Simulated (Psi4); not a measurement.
**Single-point calculation, with input and output: C2Cl4**

System: C2Cl4 (tetrachloroethylene), multiplicity 3.
Method: MP2/def2-SVP, UHF (Psi4 1.11).

The geometry is that of the parent species in another charge or spin state. The geometry comes from this level: PBE0-D4/def2-TZVP.

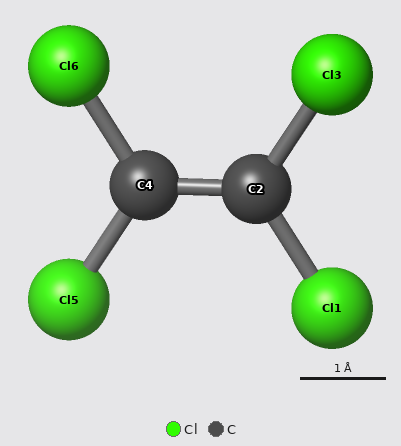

The input geometry (ball-and-stick view, seen at a tilt; atoms are numbered from 1 in the order of the input). Bond lengths as drawn: C–C 1.34 Å and C–Cl 1.70 Å.

The input (run.py)
```python
import numpy as np
from ase.calculators.psi4 import Psi4
from ase.io import read

a = read('c2cl4.xyz')
calc = Psi4(atoms=a, method='mp2', basis='def2-SVP', memory='2200MB', num_threads=1, charge=0, multiplicity=3, label='c2cl4', reference='uhf')
calc.psi4.set_options({'puream': True, 'e_convergence': 1e-09, 'd_convergence': 1e-08, 'scf_type': 'pk', 'num_frozen_docc': 22, 'mp2_type': 'conv', 'maxiter': 100})
a.calc = calc

print(f'energy: {a.get_potential_energy():.6f} eV')
```

File c2cl4.xyz
```
6
C2Cl4
Cl    -0.708730    -2.015220     0.027250
C     -0.587310    -0.316610     0.054960
Cl    -2.058230     0.523580     0.231720
C      0.587310     0.316610    -0.054970
Cl     2.058230    -0.523580    -0.231720
Cl     0.708730     2.015210    -0.027250
```

Hardware: 1 thread of AMD EPYC (Zen 5), 32 GiB of memory available, shared host.

Launch command:
```bash
python run.py
```

Output
```
=> Loading Basis Set <=

    Name: DEF2-SVP
    Role: ORBITAL
    Keyword: BASIS

         ---------------------------------------------------------
                                   SCF
                              UHF Reference
                        1 Threads,   2098 MiB Core
         ---------------------------------------------------------

  ==> Geometry <==

    Molecular point group: c1
    Full point group: C1

    Geometry (in Angstrom), charge = 0, multiplicity = 3:

       Center              X                  Y                   Z               Mass
    ------------   -----------------  -----------------  -----------------  -----------------
         CL          -0.708730000000    -2.015217866132     0.027250732264    34.968852682000
         C           -0.587310000000    -0.316607866132     0.054960732264    12.000000000000
         CL          -2.058230000000     0.523582133868     0.231720732264    34.968852682000
         C            0.587310000000     0.316612133868    -0.054969267736    12.000000000000
         CL           2.058230000000    -0.523577866132    -0.231719267736    34.968852682000
         CL           0.708730000000     2.015212133868    -0.027249267736    34.968852682000

  Running in c1 symmetry.

  Rotational constants: A =      0.05802  B =      0.04701  C =      0.02597 [cm^-1]
  Rotational constants: A =   1739.46790  B =   1409.19086  C =    778.50363 [MHz]
  Nuclear repulsion =  496.558398619318496

  Charge       = 0
  Multiplicity = 3
  Electrons    = 80
  Nalpha       = 41
  Nbeta        = 39

  ==> Algorithm <==

  SCF Algorithm Type is PK.
  DIIS enabled.
  MOM disabled.
  Fractional occupation disabled.
  Guess Type is SAD.
  Energy threshold   = 1.00e-09
  Density threshold  = 1.00e-08
  Integral threshold = 1.00e-12

  ==> Primary Basis <==

  Basis Set: DEF2-SVP
    Blend: DEF2-SVP
    Number of shells: 44
    Number of basis functions: 100
    Number of Cartesian functions: 106
    Spherical Harmonics?: true
    Max angular momentum: 2

  ==> Integral Setup <==

  Using in-core PK algorithm.
   Calculation information:
      Number of atoms:                   6
      Number of AO shells:              44
      Number of primitives:             96
      Number of atomic orbitals:       106
      Number of basis functions:       100

      Integral cutoff                 1.00e-12
      Number of threads:                 1

  Performing in-core PK
  Using 25507550 doubles for integral storage.
  We computed 375977 shell quartets total.
  Whereas there are 490545 unique shell quartets.

  ==> DiskJK: Disk-Based J/K Matrices <==

    J tasked:                  Yes
    K tasked:                  Yes
    wK tasked:                  No
    Memory [MiB]:             1573
    Schwarz Cutoff:          1E-12

  Minimum eigenvalue in the overlap matrix is 2.2268052339E-03.
  Reciprocal condition number of the overlap matrix is 5.2209033733E-04.
    Using symmetric orthogonalization.

  ==> Pre-Iterations <==

  SCF Guess: Superposition of Atomic Densities via on-the-fly atomic UHF (no occupation information).

   -------------------------
    Irrep   Nso     Nmo
   -------------------------
     A        100     100
   -------------------------
    Total     100     100
   -------------------------

  ==> Iterations <==

                        Total Energy        Delta E     RMS |[F,P]|

   @UHF iter SAD: -1913.23701979780549   -1.91324e+03   0.00000e+00
   @UHF iter   1: -1912.84789762142373    3.89122e-01   2.45542e-03 DIIS/ADIIS
   @UHF iter   2: -1912.89686181007505   -4.89642e-02   1.07037e-03 DIIS/ADIIS
   @UHF iter   3: -1912.90823560371473   -1.13738e-02   6.87846e-04 DIIS/ADIIS
   @UHF iter   4: -1912.91367409786176   -5.43849e-03   2.47498e-04 DIIS/ADIIS
   @UHF iter   5: -1912.91527021527213   -1.59612e-03   1.16979e-04 DIIS/ADIIS
   @UHF iter   6: -1912.91563676300893   -3.66548e-04   4.16037e-05 DIIS
   @UHF iter   7: -1912.91567529374538   -3.85307e-05   1.67688e-05 DIIS
   @UHF iter   8: -1912.91568197815400   -6.68441e-06   7.15697e-06 DIIS
   @UHF iter   9: -1912.91568327911591   -1.30096e-06   1.74934e-06 DIIS
   @UHF iter  10: -1912.91568333952569   -6.04098e-08   3.76726e-07 DIIS
   @UHF iter  11: -1912.91568334134899   -1.82331e-09   8.20244e-08 DIIS
   @UHF iter  12: -1912.91568334143676   -8.77662e-11   2.46274e-08 DIIS
   @UHF iter  13: -1912.91568334144768   -1.09139e-11   6.19115e-09 DIIS
  Energy and wave function converged.

  ==> Post-Iterations <==

   @Spin Contamination Metric:   3.830894342E-02
   @S^2 Expected:                2.000000000E+00
   @S^2 Observed:                2.038308943E+00
   @S   Expected:                1.000000000E+00
   @S   Observed:                1.000000000E+00

    Orbital Energies [Eh]
    ---------------------

    Alpha Occupied:

       1A   -104.831797     2A   -104.831785     3A   -104.831760
       4A   -104.831711     5A    -11.362264     6A    -11.361014
       7A    -10.595122     8A    -10.595109     9A    -10.595107
      10A    -10.595096    11A     -8.068660    12A     -8.068660
      13A     -8.068654    14A     -8.068653    15A     -8.068235
      16A     -8.068227    17A     -8.068223    18A     -8.068207
      19A     -8.066292    20A     -8.066283    21A     -8.066274
      22A     -8.066267    23A     -1.289498    24A     -1.202003
      25A     -1.143033    26A     -1.113212    27A     -1.005214
      28A     -0.768911    29A     -0.704784    30A     -0.687892
      31A     -0.676024    32A     -0.577663    33A     -0.574336
      34A     -0.510908    35A     -0.508804    36A     -0.499335
      37A     -0.496532    38A     -0.486490    39A     -0.445331
      40A     -0.436395    41A     -0.270098

    Alpha Virtual:

      42A      0.172488    43A      0.180536    44A      0.189435
      45A      0.382734    46A      0.425348    47A      0.431198
      48A      0.552913    49A      0.577133    50A      0.582120
      51A      0.602385    52A      0.657833    53A      0.698040
      54A      0.754288    55A      0.761444    56A      0.789015
      57A      0.897154    58A      0.897904    59A      0.910718
      60A      0.920577    61A      0.961831    62A      0.976284
      63A      0.977085    64A      0.978671    65A      0.993026
      66A      0.995332    67A      1.002238    68A      1.003264
      69A      1.003887    70A      1.028960    71A      1.056946
      72A      1.063734    73A      1.071180    74A      1.089254
      75A      1.104144    76A      1.110941    77A      1.130999
      78A      1.159091    79A      1.162156    80A      1.217603
      81A      1.308099    82A      1.341815    83A      1.346766
      84A      1.384180    85A      1.426496    86A      1.491353
      87A      1.524657    88A      1.599798    89A      1.704021
      90A      1.726620    91A      1.782958    92A      1.885425
      93A      2.176573    94A      2.179540    95A      2.255787
      96A      2.287964    97A      2.512798    98A      2.546729
      99A      2.935014   100A      2.952225

    Beta Occupied:

       1A   -104.831382     2A   -104.831370     3A   -104.831345
       4A   -104.831295     5A    -11.332395     6A    -11.331134
       7A    -10.594658     8A    -10.594644     9A    -10.594643
      10A    -10.594630    11A     -8.071592    12A     -8.071584
      13A     -8.071580    14A     -8.071564    15A     -8.066054
      16A     -8.066045    17A     -8.066036    18A     -8.066029
      19A     -8.063518    20A     -8.063515    21A     -8.063511
      22A     -8.063510    23A     -1.239644    24A     -1.181361
      25A     -1.137559    26A     -1.108664    27A     -0.947621
      28A     -0.717231    29A     -0.666695    30A     -0.658738
      31A     -0.573002    32A     -0.550406    33A     -0.509385
      34A     -0.508021    35A     -0.496895    36A     -0.485917
      37A     -0.474573    38A     -0.462170    39A     -0.444158

    Beta Virtual:

      40A     -0.003460    41A      0.187706    42A      0.221132
      43A      0.235069    44A      0.239093    45A      0.409494
      46A      0.449601    47A      0.451378    48A      0.564896
      49A      0.580966    50A      0.588717    51A      0.671287
      52A      0.725187    53A      0.754174    54A      0.766079
      55A      0.798804    56A      0.842739    57A      0.896093
      58A      0.918856    59A      0.926302    60A      0.954386
      61A      0.978016    62A      0.979441    63A      0.981756
      64A      0.982877    65A      1.002027    66A      1.008474
      67A      1.009293    68A      1.011631    69A      1.011834
      70A      1.029040    71A      1.062342    72A      1.085302
      73A      1.087955    74A      1.103050    75A      1.119630
      76A      1.119983    77A      1.133693    78A      1.178732
      79A      1.190929    80A      1.223688    81A      1.311879
      82A      1.349089    83A      1.360445    84A      1.400179
      85A      1.435740    86A      1.501515    87A      1.528563
      88A      1.602024    89A      1.736473    90A      1.785040
      91A      1.801140    92A      1.966664    93A      2.259628
      94A      2.262876    95A      2.279831    96A      2.303583
      97A      2.579937    98A      2.632313    99A      2.954172
     100A      2.977895

    Final Occupation by Irrep:
              A
    DOCC [    39 ]
    SOCC [     2 ]
    NA   [    41 ]
    NB   [    39 ]

  @UHF Final Energy: -1912.91568334144768

   => Energetics <=

    Nuclear Repulsion Energy =            496.5583986193184955
    One-Electron Energy =               -3630.9742262621330156
    Two-Electron Energy =                1221.5001443013666176
    Total Energy =                      -1912.9156833414476750

  UHF NO Occupations:
  HONO-2 :   39  A 1.9935886
  HONO-1 :   40  A 1.0000000
  HONO-0 :   41  A 1.0000000
  LUNO+0 :   42  A 0.0064114
  LUNO+1 :   43  A 0.0040905
  LUNO+2 :   44  A 0.0024078
  LUNO+3 :   45  A 0.0019765

Computation Completed

Properties will be evaluated at   0.000000,   0.000000,   0.000000 [a0]

Properties computed using the SCF density matrix

 Multipole Moments:

 ------------------------------------------------------------------------------------
     Multipole            Electronic (a.u.)      Nuclear  (a.u.)        Total (a.u.)
 ------------------------------------------------------------------------------------

 L = 1.  Multiply by 2.5417464519 to convert [e a0] to [Debye]
 Dipole X            :          0.0000012            0.0000000            0.0000012
 Dipole Y            :          0.0000097            0.0000013            0.0000110
 Dipole Z            :          0.0000042           -0.0000027            0.0000016
 Magnitude           :                                                    0.0000112

 ------------------------------------------------------------------------------------

	total time  =          1 seconds =       0.02 minutes
 MINTS: Wrapper to libmints.

   Calculation information:
      Number of threads:                 1
      Number of atoms:                   6
      Number of AO shells:              44
      Number of SO shells:              44
      Number of primitives:             96
      Number of atomic orbitals:       106
      Number of basis functions:       100

      Number of irreps:                  1
      Integral cutoff                 1.00e-12
      Number of functions per irrep: [ 100 ]

 OEINTS: Overlap, kinetic, potential, dipole, and quadrupole integrals
         stored in file 35.

      Computing two-electron integrals...done
      Computed 9999576 non-zero two-electron integrals.
        Stored in file 33.

  Module OCC Options:
  ----------------------------------------------------------------------------
  ACTIVE                        => (empty)
  BASIS_RELATIVISTIC            => (empty)
  BENCH                         => (empty)
  CACHELEVEL                    => (empty)
  CCL_ENERGY                    => (empty)
  CC_MAXITER                    => (empty)
  CC_TYPE                       => (empty)
  CEPA_OS_SCALE                 => (empty)
  CEPA_SOS_SCALE                => (empty)
  CEPA_SS_SCALE                 => (empty)
  CEPA_TYPE                     => (empty)
  CI_TYPE                       => (empty)
  CUBEPROP_BASIS_FUNCTIONS      => (empty)
  CUBEPROP_FILEPATH             => (empty)
  CUBEPROP_ISOCONTOUR_THRESHOLD => (empty)
  CUBEPROP_ORBITALS             => (empty)
  CUBEPROP_TASKS                => (empty)
  CUBIC_BASIS_TOLERANCE         => (empty)
  CUBIC_BLOCK_MAX_POINTS        => (empty)
  CUBIC_GRID_OVERAGE            => (empty)
  CUBIC_GRID_SPACING            => (empty)
  CUTOFF                        => (empty)
  DDX                           => (empty)
  DEBUG                         => (empty)
  DERTYPE                       => (empty)
  DF_BASIS_CC                   => (empty)
  DIE_IF_NOT_CONVERGED          => (empty)
  DIIS_MAX_VECS                 => (empty)
  DIIS_MIN_VECS                 => (empty)
  DKH_ORDER                     => (empty)
  DOCC                          => (empty)
  DO_DIIS                       => (empty)
  DO_LEVEL_SHIFT                => (empty)
  DO_SCS                        => (empty)
  DO_SOS                        => (empty)
  E3_SCALE                      => (empty)
  EA_POLES                      => (empty)
  EKT_EA                        => (empty)
  EKT_IP                        => (empty)
  EP_EA_POLES                   => (empty)
  EP_IP_POLES                   => (empty)
  EP_MAXITER                    => (empty)
  EXTERNAL_POTENTIAL_SYMMETRY   => (empty)
  E_CONVERGENCE                 => 1e-09           !
  FREEZE_CORE                   => (empty)
  FREEZE_CORE_POLICY            => (empty)
  FROZEN_DOCC                   => (empty)
  FROZEN_UOCC                   => (empty)
  INTEGRAL_PACKAGE              => (empty)
  IP_POLES                      => (empty)
  LEVEL_SHIFT                   => (empty)
  LITERAL_CFOUR                 => (empty)
  LS_THC_BASIS_TOLERANCE        => (empty)
  LS_THC_DF                     => (empty)
  LS_THC_PRUNING_SCHEME         => (empty)
  LS_THC_RADIAL_POINTS          => (empty)
  LS_THC_SPHERICAL_POINTS       => (empty)
  LS_THC_S_EPSILON              => (empty)
  LS_THC_WEIGHTS_TOLERANCE      => (empty)
  MAT_NUM_COLUMN_PRINT          => (empty)
  MAX_MOGRAD_CONVERGENCE        => (empty)
  MAX_RADIAL_MOMENT             => (empty)
  MBIS_D_CONVERGENCE            => (empty)
  MBIS_MAXITER                  => (empty)
  MBIS_PRUNING_SCHEME           => (empty)
  MBIS_RADIAL_POINTS            => (empty)
  MBIS_SPHERICAL_POINTS         => (empty)
  MOGRAD_DAMPING                => (empty)
  MOLDEN_WITH_VIRTUAL           => (empty)
  MO_MAXITER                    => (empty)
  MO_READ                       => (empty)
  MO_STEP_MAX                   => (empty)
  MO_WRITE                      => (empty)
  MP2_OS_SCALE                  => (empty)
  MP2_SOS_SCALE                 => (empty)
  MP2_SOS_SCALE2                => (empty)
  MP2_SS_SCALE                  => (empty)
  MP2_TYPE                      => CONV            !
  MP_TYPE                       => (empty)
  NAT_ORBS                      => (empty)
  NUM_FROZEN_DOCC               => 22              !
  NUM_FROZEN_UOCC               => (empty)
  NUM_GPUS                      => (empty)
  OCC_ORBS_PRINT                => (empty)
  OEPROP                        => (empty)
  OPT_METHOD                    => (empty)
  ORBITAL_OPTIMIZER_PACKAGE     => (empty)
  ORB_OPT                       => FALSE           !
  ORB_RESP_SOLVER               => (empty)
  ORTH_TYPE                     => (empty)
  OS_SCALE                      => (empty)
  PARENT_SYMMETRY               => (empty)
  PCG_BETA_TYPE                 => (empty)
  PCG_CONVERGENCE               => (empty)
  PCG_MAXITER                   => (empty)
  PCM                           => (empty)
  PE                            => (empty)
  PRINT                         => (empty)
  PRINT_NOONS                   => (empty)
  PROPERTIES                    => (empty)
  PROPERTIES_ORIGIN             => (empty)
  PUREAM                        => TRUE            !
  QC_MODULE                     => (empty)
  RAS1                          => (empty)
  RAS2                          => (empty)
  RAS3                          => (empty)
  RAS4                          => (empty)
  RELATIVISTIC                  => (empty)
  RELAXED                       => (empty)
  REMP_A                        => (empty)
  RESTRICTED_DOCC               => (empty)
  RESTRICTED_UOCC               => (empty)
  RMS_MOGRAD_CONVERGENCE        => (empty)
  R_CONVERGENCE                 => (empty)
  SCF_TYPE                      => PK              !
  SCREENING                     => (empty)
  SCS_TYPE                      => (empty)
  SOCC                          => (empty)
  SOS_TYPE                      => (empty)
  SPIN_SCALE_TYPE               => NONE            !
  SS_SCALE                      => (empty)
  SYMMETRIZE                    => (empty)
  TPDM_ABCD_TYPE                => (empty)
  WFN                           => (empty)
  WFN_TYPE                      => OMP2            !
  WRITER_FILE_LABEL             => (empty)
  ZORA_BASIS_TOLERANCE          => (empty)
  ZORA_NR_DEBUG                 => (empty)
  ZORA_PRUNING_SCHEME           => (empty)
  ZORA_RADIAL_POINTS            => (empty)
  ZORA_SPHERICAL_POINTS         => (empty)

 ==============================================================================
 ==============================================================================
 ==============================================================================

                             MP2

 ==============================================================================
 ==============================================================================
 ==============================================================================

	MO spaces per irreps...

	IRREP   FC   AOCC  BOCC  AVIR    BVIR  FV
	==========================================
	   A    22    19    17    59     61     0
	==========================================

	Computing MP2 energy using SCF MOs (Canonical MP2)...
	==============================================================================
	Nuclear Repulsion Energy (a.u.)    :   496.55839861931850
	SCF Energy (a.u.)                  : -1912.91568334144768
	REF Energy (a.u.)                  : -1912.91568334144768
	Alpha-Alpha Contribution (a.u.)    :    -0.11257044816444
	Alpha-Beta Contribution (a.u.)     :    -0.54698246843170
	Beta-Beta Contribution (a.u.)      :    -0.09876107256029
	Scaled_SS Correlation Energy (a.u.):    -0.07044384024157
	Scaled_OS Correlation Energy (a.u.):    -0.65637896211804
	SCS-MP2 Total Energy (a.u.)        : -1913.64250614380740
	SOS-MP2 Total Energy (a.u.)        : -1913.57206230356564
	SCSN-MP2 Total Energy (a.u.)       : -1913.28762681792318
	SCS-MP2-VDW Total Energy (a.u.)    : -1913.72148666140265
	SOS-PI-MP2 Total Energy (a.u.)     : -1913.68145879725216
	MP2 Correlation Energy (a.u.)      :    -0.75831398915643
	MP2 Total Energy (a.u.)            : -1913.67399733060415
	==============================================================================

	total time  =          2 seconds =       0.03 minutes
```

Standard output
```
energy: -52073.721866 eV
```

Key numbers

```json
{"quantity": "outcome", "value": "converged"}
{"quantity": "total energy", "value": "−1913.673997 hartree"}
{"quantity": "SCF energy", "value": "−1912.915683 hartree"}
{"quantity": "MP2 energy", "value": "−1913.673997 hartree"}
{"quantity": "correlation energy", "value": "−0.758314 hartree"}
{"quantity": "basis functions", "value": "100"}
{"quantity": "⟨S²⟩", "value": "2.038"}
{"quantity": "wall time", "value": "4.8 s"}
{"quantity": "peak memory", "value": "0.61 GiB"}
```
